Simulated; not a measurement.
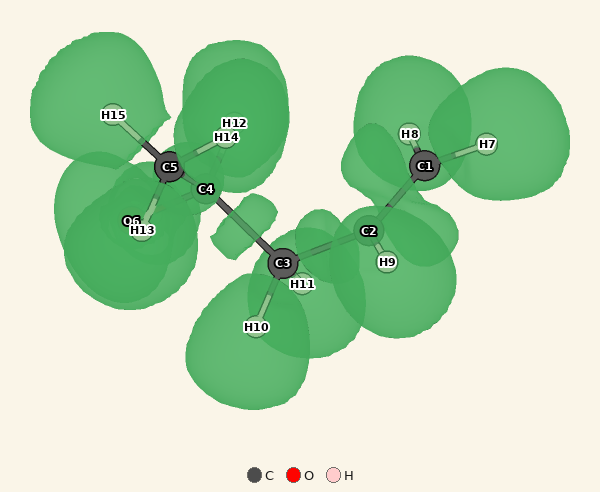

The picture shows: C5H10O (SMILES C=CCC(C)O). Isosurface of the ELF at 0.75 (green), seen from one side. Only the valence region is drawn (cores and ρ < 0.01 e/Å³ removed).

Not at a stationary point (largest force 1.5 eV/Å).

Method: SCF B3LYP, Gaussian basis.

Input file:

```
crystal:
  periodic: [false, false, false]
  atoms:
    - { symbol: C, position_ang: [2.24959, 0.01977, -0.4662] }
    - { symbol: C, position_ang: [1.42451, 0.46896, 0.48398] }
    - { symbol: C, position_ang: [0.2439, -0.3382, 0.95608] }
    - { symbol: C, position_ang: [-0.86738, -0.43451, -0.10803] }
    - { symbol: C, position_ang: [-1.48855, 0.93442, -0.39659] }
    - { symbol: O, position_ang: [-1.87697, -1.29759, 0.34571] }
    - { symbol: H, position_ang: [3.09903, 0.61991, -0.77553] }
    - { symbol: H, position_ang: [2.0878, -0.94516, -0.93691] }
    - { symbol: H, position_ang: [1.62583, 1.42934, 0.94928] }
    - { symbol: H, position_ang: [-0.16695, 0.1267, 1.87867] }
    - { symbol: H, position_ang: [0.5921, -1.3589, 1.22716] }
    - { symbol: H, position_ang: [-0.4433, -0.82912, -1.06097] }
    - { symbol: H, position_ang: [-1.90956, 1.37469, 0.53262] }
    - { symbol: H, position_ang: [-0.72945, 1.62769, -0.81664] }
    - { symbol: H, position_ang: [-2.30646, 0.82526, -1.1401] }
    - { symbol: H, position_ang: [-1.53412, -2.22327, 0.2373] }
basis:
  gaussian:
    orbitals: def2-SVP
hamiltonian:
  xc: b3lyp
output:
  orbitals: {}
  forces: true
```

Command:

```sh
python run_energy.py
```

**Describe the localisation domains.**

The ELF exceeds this value in four regions between bonded C–C atoms (shared pairs), nine regions around hydrogen nuclei and one joined region spread over several atoms (H, O), in which their bonds and any lone pairs are merged.

Values along some short contacts:
C–C (1.34 Å): the ELF peaks at about 0.95 between the atoms; a multiple bond. C–O (1.40 Å): the ELF peaks at about 0.90 between the atoms, as expected for a shared but strongly polarised pair.

Timing: the run behind this (16 atoms in its input) took 7.6 s (wall time) on one thread of Arm Neoverse V2. The host was shared, and the program was a development build.
